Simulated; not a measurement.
# Pair distribution of 67SiO₂–11B₂O₃–11CaO–11K₂O (mol %) glass

A 67SiO₂–11B₂O₃–11CaO–11K₂O (mol %) glass at 2.43 g/cm³. The cell comes from a melt at 3000 K, run with Guillot and Sator's pair potential (2007) with the boron terms of Wang and co-workers (2018) and cooled to 300 K at 20 K/ps. After that cell and atoms were relaxed with PBE. g(r) compares the number of pairs at each distance with that of a uniform spread of atoms; distances are smeared by 0.09 Å. Other pairs aren't drawn.

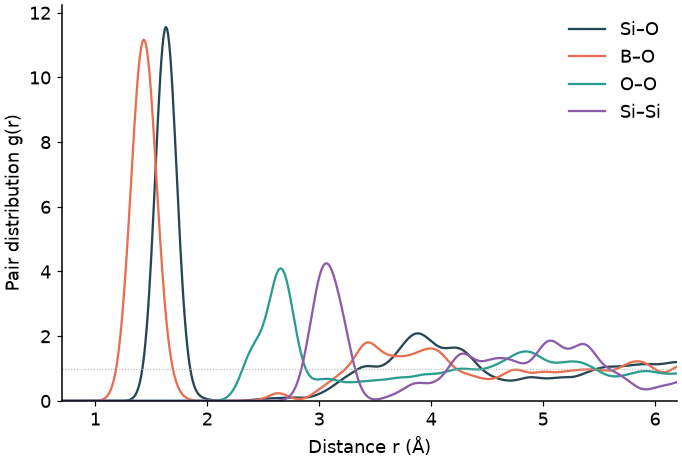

The Si–O bonds average 1.65 Å, with a spread of 0.04 Å, and no Si–O pair lies between 1.92 and 2.48 Å, so neighbours can be counted without a choice of cutoff: 4.03 for each Si atom on average. The B–O bonds average 1.46 Å, with a spread of 0.07 Å, and no B–O pair lies between 1.68 and 2.63 Å, so neighbours can be counted without a choice of cutoff: 3.60 for each B atom on average. The curves end at 6.2 Å, half the width of the periodic box.

Unless a measurement is named, the values are calculated.

Measured cost: 12 min on 4 threads of Intel Xeon Platinum 8488C (Sapphire Rapids), shared host (cell relaxation, PBE, K10Ca5Si31B10O87, 143 atoms, k-mesh 1×1×1, cutoff 420 eV).
